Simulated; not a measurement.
# BrLi (SMILES [Li][Br]) at BLYP/STO-3G

Aim: the electronic atomisation energy of BrLi at BLYP/STO-3G, from 3 runs. 

The calculation is run with an electronic-structure code.

### Step 1. The system as given

BrLi has 2 atoms, charge 0, and is taken as a singlet. SMILES: `[Li][Br]`. Geometry: relaxed at PBE0-D4/def2-TZVP.

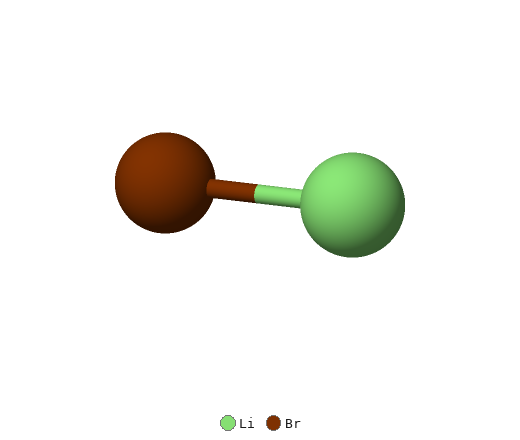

The structure, seen from a chosen angle (lithium green, bromine brown).

### Step 2. A single-point energy at BLYP/STO-3G

Contents of in.yaml:

```yaml
crystal:
  periodic: [false, false, false]
  atoms:
    - symbol: Li
      position_ang: [-0.910300, 0.277700, -0.476100]
    - symbol: Br
      position_ang: [0.939700, -0.337900, 0.480100]
basis:
  gaussian:
    orbitals: STO-3G
hamiltonian:
  xc: {name: BLYP}
accuracy: high
```

On the command line:

```bash
dft run in.yaml --threads 1 --pin off --max-ram 2610MiB --events-out events.jsonl --progress --plain --runs-dir runs
```

Standard output:

```text
Warning: RAYON_NUM_THREADS=1 ignored (pool sized by the plan → 1); use --threads N
Functional definition: BLYP
  name "BLYP"
  parameter beta = 0.0042
  parameter a = 0.04918
  parameter b = 0.132
  parameter c = 0.2533
  parameter d = 0.349
  exchange = b88_x(beta = beta)
  correlation = lyp_c(a = a, b = b, c = c, d = d)
293 factors; integrals over basis functions are off by at most 6.7e-9 eV
mean field evaluation 1: about -69480.3454 eV, gradient 5.0e0 eV
mean field evaluation 2: about -69479.2611 eV, gradient 1.5e1 eV
mean field evaluation 4: about -69480.5450 eV, gradient 8.3e-1 eV
mean field evaluation 8: about -69480.5276 eV, gradient 6.5e-3 eV
mean field evaluation 16: about -69480.5276 eV, gradient 1.9e-8 eV
mean field -69480.52761095 eV, -2553.3622941093 hartree, gradient 1.9e-8 eV, S^2 0.000000; 0 other end points of the search recorded, 0 dependent functions left out
reference -69480.52764799 eV, -2553.3622954704 hartree; 19, 19 occupied and 4, 4 virtual orbitals, 293 factors
Total energy: -69480.52764799 eV, -2553.3622954704 hartree
```

Run time: 0.97 s. Hardware: 1 thread of Arm Neoverse V2, shared host.

### Step 3. The Br atom

Contents of in.yaml:

```yaml
crystal:
  periodic: [false, false, false]
  atoms:
    - {symbol: Br, position_ang: [0.000000, 0.000000, 0.000000]}
basis:
  gaussian:
    orbitals: STO-3G
accuracy: high
magnetization:
  spin_polarized: true
  initial_magnetization: 1
hamiltonian:
  xc: {name: BLYP}
```

Run the same way, it converges to -2545.82067 Eh (log not shown).

### Step 4. The Li atom at the same level

Contents of run.yaml:

```yaml
crystal:
  periodic: [false, false, false]
  atoms:
    - symbol: Li
      position_ang: [0.000000, 0.000000, 0.000000]
basis:
  gaussian: {orbitals: STO-3G}
magnetization: {spin_polarized: true, initial_magnetization: 1}
hamiltonian: {xc: {name: BLYP}}
accuracy: high
```

Run the same way, it converges to -7.35904 Eh (log not shown).

### Step 5. What came out

Level: BLYP/STO-3G.

```
                     quantity           value
       molecule: total energy  -2553.36230 Eh
        Br atom: total energy  -2545.82067 Eh
                Br atom: ⟨S²⟩           0.750
        Li atom: total energy     -7.35904 Eh
                Li atom: ⟨S²⟩           0.750
electronic atomisation energy        4.968 eV
```

What this shows: Taking the molecule apart into free atoms costs 4.97 eV (479 kJ/mol), before zero-point energy and without spin-orbit coupling.
